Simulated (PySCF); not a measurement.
# How the numerical set-up moves the result for KC⁻ (triplet)

The method stays; parts of the set-up, such as the basis or the Hamiltonian, are changed.

Computed with PySCF 2.14.0. Level: each script names its method and basis.

4 further runs of the same task are left out: 4 that didn't finish.

### Step 1. The system as given

KC⁻ (triplet): 2 atoms, charge -1, spin multiplicity 3.

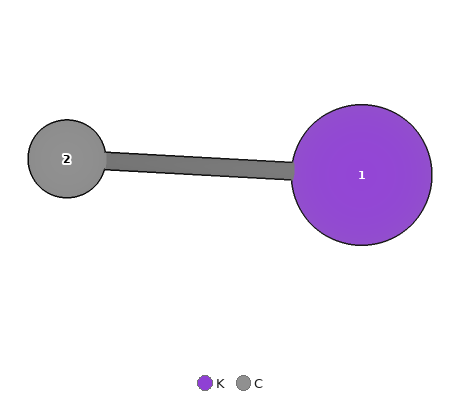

As it starts; potassium purple, carbon grey; atoms are numbered from 1 in the order of the file.

### Step 2. Base script

input.py reads:

```python
from pyscf import gto, scf, mcscf, mrpt

mol = gto.M(
    atom='K 0 0 0; C 0 0 3.168',
    basis='sto-3g',
    charge=-1,
    spin=2,
    verbose=4,
)
mf = scf.ROHF(mol)
mf.kernel()
mc = mcscf.CASSCF(mf, 6, 6)
mc.kernel()
mc.analyze()
mrpt.NEVPT(mc).kernel()
mf.dip_moment()
print('orbital energies (hartree):', mf.mo_energy[..., max(0, mol.nelec[1]-3):mol.nelec[0]+3].round(4))
```

Run with:

```console
$ OMP_NUM_THREADS=1 python input.py
```

Its log is not repeated here.

In short: E(SCF) = -630.104423 Eh, 8 cycles, E(CAS) − E(SCF) = -0.03364 Eh, NEVPT2 = -0.02301 Eh.

The bond length is a typed value, not an optimised one. The dipole of an ion depends on the origin. The triplet is typed in the script; nothing here shows that it is the ground state.

### Step 3. 6-31g

Run 1 changes basis set: sto-3g → 6-31g.

Changes to input.py since step 2:

```diff
@@ -4,3 +4,3 @@
     atom='K 0 0 0; C 0 0 3.168',
-    basis='sto-3g',
+    basis='6-31g',
     charge=-1,
```

Run with:

```console
$ OMP_NUM_THREADS=1 python input.py
```

Log:

```text
PySCF version 2.14.0

[INPUT] verbose = 4
[INPUT] num. atoms = 2
[INPUT] num. electrons = 26
[INPUT] charge = -1
[INPUT] spin (= nelec alpha-beta = 2S) = 2
[INPUT] symmetry False subgroup None
[INPUT] Mole.unit = angstrom
[INPUT] Symbol           X                Y                Z      unit          X                Y                Z       unit  Magmom
[INPUT]  1 K      0.000000000000   0.000000000000   0.000000000000 AA    0.000000000000   0.000000000000   0.000000000000 Bohr   0.0
[INPUT]  2 C      0.000000000000   0.000000000000   3.168000000000 AA    0.000000000000   0.000000000000   5.986652362622 Bohr   0.0

nuclear repulsion = 19.0423617565909
number of shells = 14
number of NR pGTOs = 92
number of NR cGTOs = 26
basis = 6-31g
ecp = {}

******** <class 'pyscf.scf.rohf.ROHF'> ********
method = ROHF
initial guess = minao
damping factor = 0
level_shift factor = 0
DIIS = <class 'pyscf.scf.diis.CDIIS'>
diis_start_cycle = 1
diis_space = 8
diis_damp = 0
SCF conv_tol = 1e-09
SCF conv_tol_grad = None
SCF max_cycles = 50
direct_scf = True
direct_scf_tol = 1e-13
num. doubly occ = 12  num. singly occ = 2
Set gradient conv threshold to 3.16228e-05
init E= -636.357231381626
  HOMO = -0.0505678548940101  LUMO = -0.0292050218680989  gap/eV = 0.58131
cycle= 1 E= -636.700435961929  delta_E= -0.343  |g|= 0.185  |ddm|= 1.01

WARN: HOMO 0.231901668064703 >= LUMO 0.141968729153873

cycle= 2 E= -636.653416871298  delta_E= 0.047  |g|= 0.323  |ddm|= 1.38
  HOMO = 0.109567867624395  LUMO = 0.132141601927623  gap/eV = 0.61426
cycle= 3 E= -636.749721592406  delta_E= -0.0963  |g|= 0.094  |ddm|= 0.834
  HOMO = 0.0728075841890426  LUMO = 0.137534594190019  gap/eV = 1.76131
cycle= 4 E= -636.736618358617  delta_E= 0.0131  |g|= 0.128  |ddm|= 1.06
  HOMO = 0.0452411735389613  LUMO = 0.13470608491458  gap/eV = 2.43446
cycle= 5 E= -636.77597729413  delta_E= -0.0394  |g|= 0.0404  |ddm|= 0.59
  HOMO = 0.0329219761761303  LUMO = 0.118841322537542  gap/eV = 2.33798
cycle= 6 E= -636.781093382023  delta_E= -0.00512  |g|= 0.0185  |ddm|= 0.34
  HOMO = 0.0296424369490388  LUMO = 0.128027270594133  gap/eV = 2.67719
cycle= 7 E= -636.781989614226  delta_E= -0.000896  |g|= 0.00878  |ddm|= 0.0884
  HOMO = 0.0238998308541576  LUMO = 0.12527742528897  gap/eV = 2.75862
cycle= 8 E= -636.78224634186  delta_E= -0.000257  |g|= 0.00585  |ddm|= 0.115
  HOMO = 0.0220716718790285  LUMO = 0.12394768320622  gap/eV = 2.77219
cycle= 9 E= -636.782312150621  delta_E= -6.58e-05  |g|= 0.00484  |ddm|= 0.085
  HOMO = 0.0210839203118997  LUMO = 0.126064148021144  gap/eV = 2.85666
cycle= 10 E= -636.782376205929  delta_E= -6.41e-05  |g|= 0.000993  |ddm|= 0.0389
  HOMO = 0.0211746913390905  LUMO = 0.125839547141943  gap/eV = 2.84808
cycle= 11 E= -636.782380142395  delta_E= -3.94e-06  |g|= 0.000176  |ddm|= 0.0106
  HOMO = 0.0212906451180868  LUMO = 0.125867496627441  gap/eV = 2.84568
cycle= 12 E= -636.782380042512  delta_E= 9.99e-08  |g|= 0.000232  |ddm|= 0.00254
  HOMO = 0.0212655182474413  LUMO = 0.125796626282743  gap/eV = 2.84444
cycle= 13 E= -636.782380237655  delta_E= -1.95e-07  |g|= 7e-06  |ddm|= 0.0016
  HOMO = 0.0212650581304947  LUMO = 0.12579450227869  gap/eV = 2.84439
cycle= 14 E= -636.782380237751  delta_E= -9.55e-11  |g|= 2.37e-06  |ddm|= 4.16e-05
  HOMO = 0.0212637917619838  LUMO = 0.125794558228225  gap/eV = 2.84443
Extra cycle  E= -636.782380237729  delta_E= 2.14e-11  |g|= 3.38e-06  |ddm|= 2.37e-05
converged SCF energy = -636.782380237729

******** <class 'pyscf.mcscf.mc1step.CASSCF'> ********
CAS (4e+2e, 6o), ncore = 10, nvir = 10
max_cycle_macro = 50
max_cycle_micro = 4
conv_tol = 1e-07
conv_tol_grad = None
orbital rotation max_stepsize = 0.02
orbital rotation threshold for CI restart = 0.01
augmented hessian ah_max_cycle = 30
augmented hessian ah_conv_tol = 1e-12
augmented hessian ah_linear dependence = 1e-14
augmented hessian ah_level shift = 1e-08
augmented hessian ah_start_tol = 2.5
augmented hessian ah_start_cycle = 3
augmented hessian ah_grad_trust_region = 3
kf_trust_region = 3
kf_interval = 4
ci_response_space = 4
ci_grad_trust_region = 3
with_dep4 0
natorb = False
canonicalization = True
sorting_mo_energy = False
ao2mo_level = 2
internal_rotation = False
******** <class 'pyscf.fci.direct_spin1.FCISolver'> ********
max. cycles = 50
conv_tol = 1e-08
davidson only = False
linear dependence = 1e-12
level shift = 0.001
max iter space = 12
nroots = 1
pspace_size = 400
spin = None
CASCI E = -636.786645108683  S^2 = 2.0000000
Set conv_tol_grad to 0.000316228
macro iter   1 ( 21 JK    4 micro), CASSCF E = -636.793805283688  dE = -7.16017501e-03  S^2 = 2.0000000
               |grad[o]|=0.00938  |grad[c]|=0.00651  |ddm|= 0.13  |maxRot[o]|=0.315
macro iter   2 ( 21 JK    4 micro), CASSCF E = -636.796675630195  dE = -2.87034651e-03  S^2 = 2.0000000
               |grad[o]|=0.00981  |grad[c]|=0.00395  |ddm|=0.0189  |maxRot[o]|=0.253
macro iter   3 ( 17 JK    4 micro), CASSCF E = -636.796695184919  dE = -1.95547237e-05  S^2 = 2.0000000
               |grad[o]|=0.000958  |grad[c]|=0.00208  |ddm|=0.00255  |maxRot[o]|=0.0699
macro iter   4 (  5 JK    1 micro), CASSCF E = -636.796696044469  dE = -8.59550028e-07  S^2 = 2.0000000
               |grad[o]|=0.000142  |grad[c]|=0.00022  |ddm|=0.000205  |maxRot[o]|=0.0238
macro iter   5 (  1 JK    1 micro), CASSCF E = -636.796696045348  dE = -8.79254003e-10  S^2 = 2.0000000
               |grad[o]|=1.69e-05  |grad[c]|=8.71e-06  |ddm|=8.75e-05  |maxRot[o]|=    0
1-step CASSCF converged in   5 macro ( 65 JK  14 micro) steps
CASSCF canonicalization
Density matrix diagonal elements [1.99896407 1.78910268 1.00257544 1.00257545 0.10339118 0.10339118]
CASSCF energy = -636.796696045348
CASCI E = -636.796696045348  E(CI) = -6.13664489612233  S^2 = 2.0000000
Natural occ [1.99903326 1.78903349 1.0026533  1.0026533  0.10331336 0.1033133 ]
Natural orbital (expansion on meta-Lowdin AOs) in CAS space
               #1        #2        #3        #4        #5
0 K 1s          -0.00029  -0.00128   0.00000  -0.00000  -0.00000
0 K 2s          -0.00195  -0.00691   0.00000  -0.00000   0.00000
0 K 3s           0.00542   0.01767  -0.00000   0.00000   0.00000
0 K 4s           0.11434   0.93040  -0.00002   0.00002  -0.00001
0 K 5s          -0.00098   0.19475  -0.00001   0.00001  -0.00010
0 K 2px          0.00000  -0.00000  -0.00004   0.00000   0.00010
0 K 2py         -0.00000   0.00000  -0.00000  -0.00004   0.00006
0 K 2pz         -0.00014   0.00005   0.00000  -0.00000   0.00000
0 K 3px          0.00000   0.00000  -0.00093   0.00002  -0.00235
0 K 3py          0.00000  -0.00000  -0.00002  -0.00093  -0.00140
0 K 3pz          0.00539  -0.00208  -0.00000   0.00000  -0.00000
0 K 4px          0.00000  -0.00001   0.04823  -0.00118   0.85564
0 K 4py          0.00000   0.00000   0.00118   0.04823   0.51042
0 K 4pz          0.02136  -0.09296   0.00001  -0.00000   0.00042
0 K 5px         -0.00000   0.00001  -0.00085   0.00002   0.01121
0 K 5py         -0.00000   0.00000  -0.00002  -0.00085   0.00669
0 K 5pz          0.00157  -0.09721  -0.00000   0.00000  -0.00002
1 C 1s           0.01369  -0.00017   0.00000   0.00000  -0.00000
1 C 2s           0.99271  -0.10249   0.00001  -0.00000  -0.00001
1 C 3s           0.02687  -0.05253   0.00000  -0.00000   0.00003
1 C 2px         -0.00000  -0.00002   0.99723  -0.02442  -0.04433
1 C 2py         -0.00000   0.00000   0.02442   0.99723  -0.02644
1 C 2pz          0.00391  -0.25349  -0.00016   0.00011  -0.00029
1 C 3px         -0.00000  -0.00000   0.05103  -0.00125   0.05769
1 C 3py          0.00000   0.00000   0.00125   0.05103   0.03442
1 C 3pz          0.00001  -0.02124  -0.00001   0.00001  -0.00009
               #6
0 K 1s          -0.00000
0 K 2s          -0.00000
0 K 3s           0.00000
0 K 4s           0.00001
0 K 5s          -0.00002
0 K 2px          0.00006
0 K 2py         -0.00010
0 K 2pz          0.00000
0 K 3px         -0.00140
0 K 3py          0.00235
0 K 3pz         -0.00000
0 K 4px          0.51042
0 K 4py         -0.85564
0 K 4pz          0.00012
0 K 5px          0.00669
0 K 5py         -0.01121
0 K 5pz          0.00000
1 C 1s          -0.00000
1 C 2s          -0.00000
1 C 3s           0.00001
1 C 2px         -0.02645
1 C 2py          0.04433
1 C 2pz         -0.00004
1 C 3px          0.03442
1 C 3py         -0.05769
1 C 3pz         -0.00002
<mo_coeff-mcscf|mo_coeff-hf>  1      1        1.00000000
<mo_coeff-mcscf|mo_coeff-hf>  2      2        0.99999999
<mo_coeff-mcscf|mo_coeff-hf>  3      5        0.99999994
<mo_coeff-mcscf|mo_coeff-hf>  4      4        0.95738056
<mo_coeff-mcscf|mo_coeff-hf>  5      3        0.95738055
<mo_coeff-mcscf|mo_coeff-hf>  6      6        0.99993885
<mo_coeff-mcscf|mo_coeff-hf>  7      7        0.99999897
<mo_coeff-mcscf|mo_coeff-hf>  8      8        0.99933396
<mo_coeff-mcscf|mo_coeff-hf>  9      10       0.99692455
<mo_coeff-mcscf|mo_coeff-hf>  10     9        0.99692455
<mo_coeff-mcscf|mo_coeff-hf>  11     11       0.99926121
<mo_coeff-mcscf|mo_coeff-hf>  12     12       0.99626188
<mo_coeff-mcscf|mo_coeff-hf>  13     13       0.99997366
<mo_coeff-mcscf|mo_coeff-hf>  14     14       0.99997364
<mo_coeff-mcscf|mo_coeff-hf>  15     15       0.82955712
<mo_coeff-mcscf|mo_coeff-hf>  15     21       0.55751268
<mo_coeff-mcscf|mo_coeff-hf>  16     16       0.82955716
<mo_coeff-mcscf|mo_coeff-hf>  16     20       0.55751271
<mo_coeff-mcscf|mo_coeff-hf>  17     17       0.99592970
<mo_coeff-mcscf|mo_coeff-hf>  18     18       0.99693073
<mo_coeff-mcscf|mo_coeff-hf>  19     16      -0.42709179
<mo_coeff-mcscf|mo_coeff-hf>  19     20       0.61977021
<mo_coeff-mcscf|mo_coeff-hf>  19     21      -0.55182505
<mo_coeff-mcscf|mo_coeff-hf>  20     15      -0.42709150
<mo_coeff-mcscf|mo_coeff-hf>  20     20       0.55182504
<mo_coeff-mcscf|mo_coeff-hf>  20     21       0.61977017
<mo_coeff-mcscf|mo_coeff-hf>  21     19       0.99942526
<mo_coeff-mcscf|mo_coeff-hf>  22     22       0.99942776
<mo_coeff-mcscf|mo_coeff-hf>  23     23       0.55899242
<mo_coeff-mcscf|mo_coeff-hf>  23     24       0.82867531
<mo_coeff-mcscf|mo_coeff-hf>  24     23       0.82867531
<mo_coeff-mcscf|mo_coeff-hf>  24     24      -0.55899242
<mo_coeff-mcscf|mo_coeff-hf>  25     25       0.99999498
<mo_coeff-mcscf|mo_coeff-hf>  26     26       0.99998544
** Largest CI components **
  [alpha occ-orbitals] [beta occ-orbitals]            CI coefficient
  [0 1 2 3]            [0 1]                          -0.945531430481
  [0 2 3 4]            [0 4]                           0.224380814813
  [0 2 3 5]            [0 5]                           0.224380818206
 ** Mulliken pop on meta-lowdin orthogonal AOs  **
 ** Mulliken pop  **
pop of  0 K 1s            2.00000
pop of  0 K 2s            1.99998
pop of  0 K 3s            1.99986
pop of  0 K 4s            1.57564
pop of  0 K 5s            0.06786
pop of  0 K 2px           2.00000
pop of  0 K 2py           2.00000
pop of  0 K 2pz           2.00000
pop of  0 K 3px           1.99998
pop of  0 K 3py           1.99998
pop of  0 K 3pz           1.99986
pop of  0 K 4px           0.10490
pop of  0 K 4py           0.10490
pop of  0 K 4pz           0.01639
pop of  0 K 5px           0.00003
pop of  0 K 5py           0.00003
pop of  0 K 5pz           0.01692
pop of  1 C 1s            1.99999
pop of  1 C 2s            1.98925
pop of  1 C 3s            0.00639
pop of  1 C 2px           0.99798
pop of  1 C 2py           0.99798
pop of  1 C 2pz           0.11511
pop of  1 C 3px           0.00308
pop of  1 C 3py           0.00308
pop of  1 C 3pz           0.00081
 ** Mulliken atomic charges  **
charge of    0K =     -0.88632
charge of    1C =     -0.11368
Mulliken spin population analysis on meta-Lowdin AOs:
 ** Mulliken pop on meta-lowdin orthogonal AOs  **
 ** Mulliken pop  **
pop of  0 K 1s            0.00000
pop of  0 K 2s            0.00000
pop of  0 K 3s            0.00000
pop of  0 K 4s            0.00005
pop of  0 K 5s           -0.00000
pop of  0 K 2px           0.00000
pop of  0 K 2py           0.00000
pop of  0 K 2pz           0.00000
pop of  0 K 3px           0.00000
pop of  0 K 3py           0.00000
pop of  0 K 3pz           0.00000
pop of  0 K 4px           0.00284
pop of  0 K 4py           0.00284
pop of  0 K 4pz          -0.00000
pop of  0 K 5px           0.00000
pop of  0 K 5py           0.00000
pop of  0 K 5pz          -0.00000
pop of  1 C 1s            0.00000
pop of  1 C 2s            0.00058
pop of  1 C 3s           -0.00000
pop of  1 C 2px           0.99438
pop of  1 C 2py           0.99438
pop of  1 C 2pz          -0.00000
pop of  1 C 3px           0.00246
pop of  1 C 3py           0.00246
pop of  1 C 3pz          -0.00000
 ** Mulliken atomic charges  **
charge of    0K =     18.99426
charge of    1C =      4.00574
spop of 0 K 1s          0.00000
spop of 0 K 2s          0.00000
spop of 0 K 3s          0.00000
spop of 0 K 4s          0.00005
spop of 0 K 5s         -0.00000
spop of 0 K 2px         0.00000
spop of 0 K 2py         0.00000
spop of 0 K 2pz         0.00000
spop of 0 K 3px         0.00000
spop of 0 K 3py         0.00000
spop of 0 K 3pz         0.00000
spop of 0 K 4px         0.00284
spop of 0 K 4py         0.00284
spop of 0 K 4pz        -0.00000
spop of 0 K 5px         0.00000
spop of 0 K 5py         0.00000
spop of 0 K 5pz        -0.00000
spop of 1 C 1s          0.00000
spop of 1 C 2s          0.00058
spop of 1 C 3s         -0.00000
spop of 1 C 2px         0.99438
spop of 1 C 2py         0.99438
spop of 1 C 2pz        -0.00000
spop of 1 C 3px         0.00246
spop of 1 C 3py         0.00246
spop of 1 C 3pz        -0.00000
Mulliken atomic spins:
spin of  0K =      0.00574
spin of  1C =      1.99426

******** <class 'pyscf.mrpt.nevpt2.NEVPT'> ********
NEVPT2 (4e+2e, 6o), ncore = 10, nvir = 10
root = 0
Natural occ [1.99903326 1.78903349 1.0026533  1.0026533  0.10331336 0.1033133 ]
Natural orbital (expansion on meta-Lowdin AOs) in CAS space
               #1        #2        #3        #4        #5
0 K 1s          -0.00029  -0.00128   0.00000  -0.00000  -0.00000
0 K 2s          -0.00195  -0.00691   0.00000  -0.00000   0.00000
0 K 3s           0.00542   0.01767  -0.00000   0.00000   0.00000
0 K 4s           0.11434   0.93040  -0.00002   0.00002  -0.00001
0 K 5s          -0.00098   0.19475  -0.00001   0.00001  -0.00010
0 K 2px          0.00000  -0.00000  -0.00004   0.00000   0.00010
0 K 2py         -0.00000   0.00000  -0.00000  -0.00004   0.00006
0 K 2pz         -0.00014   0.00005   0.00000  -0.00000   0.00000
0 K 3px          0.00000   0.00000  -0.00093   0.00002  -0.00235
0 K 3py          0.00000  -0.00000  -0.00002  -0.00093  -0.00140
0 K 3pz          0.00539  -0.00208  -0.00000   0.00000  -0.00000
0 K 4px          0.00000  -0.00001   0.04823  -0.00118   0.85564
0 K 4py          0.00000   0.00000   0.00118   0.04823   0.51042
0 K 4pz          0.02136  -0.09296   0.00001  -0.00000   0.00042
0 K 5px         -0.00000   0.00001  -0.00085   0.00002   0.01121
0 K 5py         -0.00000   0.00000  -0.00002  -0.00085   0.00669
0 K 5pz          0.00157  -0.09721  -0.00000   0.00000  -0.00002
1 C 1s           0.01369  -0.00017   0.00000   0.00000  -0.00000
1 C 2s           0.99271  -0.10249   0.00001  -0.00000  -0.00001
1 C 3s           0.02687  -0.05253   0.00000  -0.00000   0.00003
1 C 2px         -0.00000  -0.00002   0.99723  -0.02442  -0.04433
1 C 2py         -0.00000   0.00000   0.02442   0.99723  -0.02644
1 C 2pz          0.00391  -0.25349  -0.00016   0.00011  -0.00029
1 C 3px         -0.00000  -0.00000   0.05103  -0.00125   0.05769
1 C 3py          0.00000   0.00000   0.00125   0.05103   0.03442
1 C 3pz          0.00001  -0.02124  -0.00001   0.00001  -0.00009
               #6
0 K 1s          -0.00000
0 K 2s          -0.00000
0 K 3s           0.00000
0 K 4s           0.00001
0 K 5s          -0.00002
0 K 2px          0.00006
0 K 2py         -0.00010
0 K 2pz          0.00000
0 K 3px         -0.00140
0 K 3py          0.00235
0 K 3pz         -0.00000
0 K 4px          0.51042
0 K 4py         -0.85564
0 K 4pz          0.00012
0 K 5px          0.00669
0 K 5py         -0.01121
0 K 5pz          0.00000
1 C 1s          -0.00000
1 C 2s          -0.00000
1 C 3s           0.00001
1 C 2px         -0.02645
1 C 2py          0.04433
1 C 2pz         -0.00004
1 C 3px          0.03442
1 C 3py         -0.05769
1 C 3pz         -0.00002
<CAS-nat-orb|mo-hf>  11     11       0.99909402
<CAS-nat-orb|mo-hf>  12     12       0.99609913
<CAS-nat-orb|mo-hf>  13     13       0.47182423
<CAS-nat-orb|mo-hf>  13     14       0.88161753
<CAS-nat-orb|mo-hf>  14     13       0.88161755
<CAS-nat-orb|mo-hf>  14     14      -0.47182422
<CAS-nat-orb|mo-hf>  15     15       0.57334651
<CAS-nat-orb|mo-hf>  15     16       0.59947964
<CAS-nat-orb|mo-hf>  15     20       0.41380733
<CAS-nat-orb|mo-hf>  16     15       0.59947963
<CAS-nat-orb|mo-hf>  16     16      -0.57334657
<CAS-nat-orb|mo-hf>  16     21       0.41380743
Sr    (-1)',   E = -0.00368695827429
Si    (+1)',   E = -0.00000342021592
Sijrs (0)  ,   E = -0.00058630889807
Sijr  (+1) ,   E = -0.00029392896903
Srsi  (-1) ,   E = -0.00075214529286
Srs   (-2) ,   E = -0.02253112331793
Sij   (+2) ,   E = -0.00003952051750
Sir   (0)' ,   E = -0.00038176387132
Nevpt2 Energy = -0.028275169356929

WARN: System has nonzero charge -1; the dipole moment is origin-dependent.
Location of origin: [0. 0. 0.]

Dipole moment(X, Y, Z, Debye): -0.00000,  0.00000,  3.39295
orbital energies (hartree): [-0.7974 -0.5583  0.0038  0.0213  0.0213  0.1258  0.1258  0.1385]
```

Run time: 1 s. Hardware: 1 thread of Intel Xeon 6975P-C, shared host.

Result: E(SCF) = -636.782380 Eh, 14 cycles, E(CAS) − E(SCF) = -0.01432 Eh, NEVPT2 = -0.02828 Eh.

Natural occupations of the active orbitals: 2.00, 1.79, 1.00, 1.00, 0.10, 0.10. 3 lie more than 0.1 from a whole number, so several configurations matter.

(Part 1 of 3 ends here.)
